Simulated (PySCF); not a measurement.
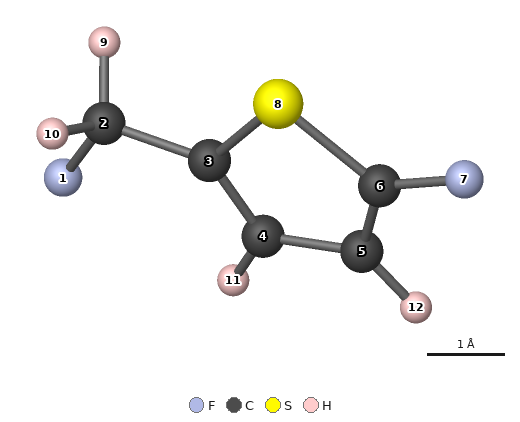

The structure (ball-and-stick view, seen at a tilt; atoms are numbered from 1 in the order of the input). Bond lengths as drawn: C–C 1.35 to 1.49 Å, C–F 1.33 to 1.37 Å, C–H 1.07 to 1.10 Å and C–S 1.73 to 1.74 Å.

# C5H4F2S: excited-state calculation

- system: C5H4F2S, SMILES FCc1ccc(F)s1
- method: TDA PBE0/def2-SVPD, vertical, gas phase, core orbitals frozen in the response (PySCF 2.14.0)

The run did not end well. The geometry comes from this level: GFN2-xTB.

**Input file**
```
{"job": {"kind": "uv", "xc": "PBE0", "basis": "def2-SVPD", "nstates": 3, "ntriplets": 5, "tda": true, "max_iter": 3, "scf": {"max_cycle": 55}}, "charge": 0, "multiplicity": 1}
F     -2.683139    -0.375787     0.153066
C     -1.877460     0.665884    -0.219030
C     -0.439123     0.283798    -0.097286
C      0.086330    -0.898123     0.312547
C      1.502252    -0.915243     0.305329
C      2.005234     0.268030    -0.114479
F      3.291337     0.589945    -0.239099
S      0.789934     1.438060    -0.514145
H     -2.138179     0.919746    -1.254563
H     -2.123710     1.512240     0.435019
H     -0.517928    -1.734247     0.612564
H      2.105648    -1.754989     0.594050
```

The first line tells a small driver script what to run in PySCF; the rest is the geometry in Å.

Run as:
```bash
OMP_NUM_THREADS=1 python <driver script> task.json out
```

**Log**
```
final grid: 112488 points
cycle   1  E = -789.7673196300  dE =  1.403e+00  |g| = 5.988e-01  |ddm| = 6.883e+00
cycle   2  E = -789.6666277618  dE =  1.007e-01  |g| = 9.168e-01  |ddm| = 2.496e+00
cycle   3  E = -789.8366816568  dE = -1.701e-01  |g| = 8.795e-02  |ddm| = 1.775e+00
cycle   4  E = -789.8383007121  dE = -1.619e-03  |g| = 5.000e-02  |ddm| = 3.046e-01
cycle   5  E = -789.8388799251  dE = -5.792e-04  |g| = 1.092e-02  |ddm| = 1.137e-01
cycle   6  E = -789.8389021265  dE = -2.220e-05  |g| = 3.673e-03  |ddm| = 3.833e-02
cycle   7  E = -789.8389052041  dE = -3.078e-06  |g| = 1.068e-03  |ddm| = 1.242e-02
cycle   8  E = -789.8389054801  dE = -2.760e-07  |g| = 3.056e-04  |ddm| = 2.942e-03
cycle   9  E = -789.8389055030  dE = -2.296e-08  |g| = 1.022e-04  |ddm| = 1.032e-03
cycle  10  E = -789.8389055057  dE = -2.706e-09  |g| = 2.801e-05  |ddm| = 3.277e-04
cycle  11  E = -789.8389055059  dE = -1.580e-10  |g| = 1.059e-05  |ddm| = 6.724e-05
converged SCF energy = -789.8389055059

Static polarisability (au): isotropic 74.788, principal 50.480 83.081 90.804

Singlet excitations
state   eV       nm        f      main configurations
  1   5.3342    232.4   0.00000   H->L+1 0.98
  2   5.8553    211.7   0.13479   H->L 0.73, H-1->L 0.18
  3   6.0929    203.5   0.00001   H-1->L+1 0.96

Triplet excitations (Tamm-Dancoff, eV): 3.5385 4.8217 5.0602 5.6798 5.7043
```

**Outcome**

| quantity | value |
| --- | --- |
| outcome | not converged |
| total energy | −789.838906 hartree |
| HOMO | −6.85 eV |
| LUMO | −0.75 eV |
| dipole moment | 0.56 D |
| mean polarisability | 74.79 a.u. |
| lowest singlet excitation | 5.33 eV |
| hardware | 1 CPU thread, shared host |
| wall time | 27 s |
| peak memory | 0.84 GiB |

Some settings of this run were drawn to be unusual or wrong. The run did not converge. At least one of its steps failed, so the values that rest on that step are not results. Checks after the run noted: response equations did not converge.

Hardware used: one thread of Arm Neoverse V1. The machine was shared with other jobs.
